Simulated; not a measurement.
**Geometry relaxation, with input and output: Si16O (part 4 of 4)**

The same run, continued: Si16O (defect cell, 17 atoms in the cell); DFT PBEsol, scalar-relativistic, plane waves, PAW, PAW set soft_1, spin-polarised; cutoff 420 eV, 2×2×2 k-mesh, Fermi–Dirac smearing of 0.05 eV, collinear spins. It belongs to a series of runs on one base structure; here: end point B relaxed.

Geometry of the input (Å; fractional positions):
```
0.0000  5.4300  5.4300
5.4300  0.0000  5.4300
5.4300  5.4300  0.0000
Si 0.0000  0.0000  0.0000
Si 0.1250  0.1250  0.1250
Si -0.0000  0.0000  0.5000
Si 0.1250  0.1250  0.6250
Si -0.0000  0.5000  0.0000
Si 0.1250  0.6250  0.1250
Si -0.0000  0.5000  0.5000
Si 0.1250  0.6250  0.6250
Si 0.5000  -0.0000  0.0000
Si 0.6250  0.1250  0.1250
Si 0.5000  0.0000  0.5000
Si 0.6250  0.1250  0.6250
Si 0.5000  0.5000  0.0000
Si 0.6250  0.6250  0.1250
Si 0.5000  0.5000  0.5000
Si 0.6250  0.6250  0.6250
O  0.3711  0.8838  0.3759
```

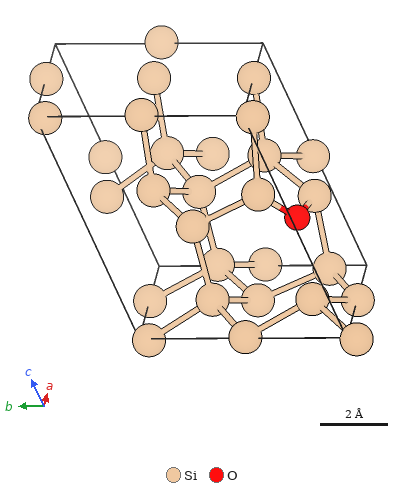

**Figure 1.** The geometry at step 20 of the log (ball-and-stick view of the cell of the calculation, seen at an oblique angle).

Trajectory as extended XYZ, continued
```
17
Lattice="0.0000 5.4300 5.4300 5.4300 0.0000 5.4300 5.4300 5.4300 0.0000" Properties=species:S:1:pos:R:3:forces:R:3 step=18 energy=-10503.35866
Si   -0.2517    0.1107    0.1393   -0.0359   0.0377  -0.0914
Si    1.3409    1.3899    1.2953    0.0740   0.0041   0.0090
Si    2.7866    2.4308   -0.2906   -0.1250   0.1613   0.1625
Si    4.0206    3.8069    1.1409   -0.2826   0.1422   0.1484
Si    2.6749    0.0189    2.6641    0.0150   0.0019   0.0055
Si    3.9331    1.4302    4.0583    0.0255  -0.0169   0.0477
Si    5.3438    2.7770    2.7346   -0.0315  -0.0409  -0.0585
Si    6.8468    4.0167    4.0353   -0.0223   0.0153   0.0390
Si    0.0064    2.7399    2.6953    0.0240   0.0316  -0.1328
Si    1.0858    4.1527    4.2618    0.0498   0.1023   0.0827
Si    2.3282    5.5447    2.8716    0.1871  -0.4182  -0.2972
Si    4.1858    6.5379    3.8298    0.0469  -0.0053   0.0197
Si    2.6158    2.8079    5.4409   -0.0294  -0.0038  -0.0280
Si    4.0620    4.0893    6.7726    0.0144   0.0262   0.0032
Si    5.4870    5.3732    5.4075   -0.0030  -0.1202   0.0394
Si    6.6664    6.8932    6.7752   -0.0276   0.1414   0.0614
O     8.0077    4.2362    7.2820    0.1208  -0.0583  -0.0103
17
Lattice="0.0000 5.4300 5.4300 5.4300 0.0000 5.4300 5.4300 5.4300 0.0000" Properties=species:S:1:pos:R:3:forces:R:3 step=20 energy=-10503.38541
Si   -0.2974    0.1674    0.1409   -0.0061   0.0043  -0.0041
Si    1.3272    1.4153    1.2994    0.0064   0.0040   0.0041
Si    2.7560    2.4707   -0.2867   -0.0016  -0.0004  -0.0025
Si    4.0386    3.8063    1.1280   -0.0032   0.0051  -0.0050
Si    2.6649    0.0397    2.6589   -0.0030  -0.0010   0.0012
Si    3.9282    1.4738    4.0251    0.0004   0.0014  -0.0008
Si    5.3944    2.7374    2.6725    0.0059   0.0003   0.0079
Si    6.8250    4.0263    4.0093   -0.0030   0.0035   0.0012
Si   -0.0114    2.7605    2.6964    0.0034  -0.0030  -0.0026
Si    1.0450    4.1900    4.2807   -0.0010  -0.0036   0.0121
Si    2.3726    5.4824    2.8689    0.0083  -0.0016  -0.0074
Si    4.1724    6.5635    3.8542   -0.0068   0.0018   0.0058
Si    2.5986    2.8296    5.4176   -0.0074  -0.0020  -0.0051
Si    4.0408    4.0976    6.7696    0.0015   0.0064  -0.0040
Si    5.4756    5.3611    5.4040    0.0027  -0.0030   0.0012
Si    6.7312    6.8375    6.7540   -0.0009   0.0005   0.0055
O     8.0783    4.0970    7.4213    0.0042  -0.0126  -0.0076
```

Key numbers

| quantity | value |
| --- | --- |
| outcome | converged |
| electrons treated | 70 |
| free energy | −10503.3854 eV |
| Fermi energy | 6.510 eV |
| net moment of the cell | 0.00 μB |
| integrated absolute moment | 0.00 μB |
| final volume | 320.21 Å³ |
| largest force (length of the vector) at the end | 0.015 eV/Å |
| hardware | 2 threads of Arm Neoverse V2, 24 GiB of memory available, shared host |
| wall time | 3 min (CPU time 5.8 min) |
| peak memory | 0.7 GiB |

Notes

The program warns: the PAW datasets were made with another functional; starting moments were lost or changed. The k-point mesh may be coarse for a cell of this size, so the results may not be converged.
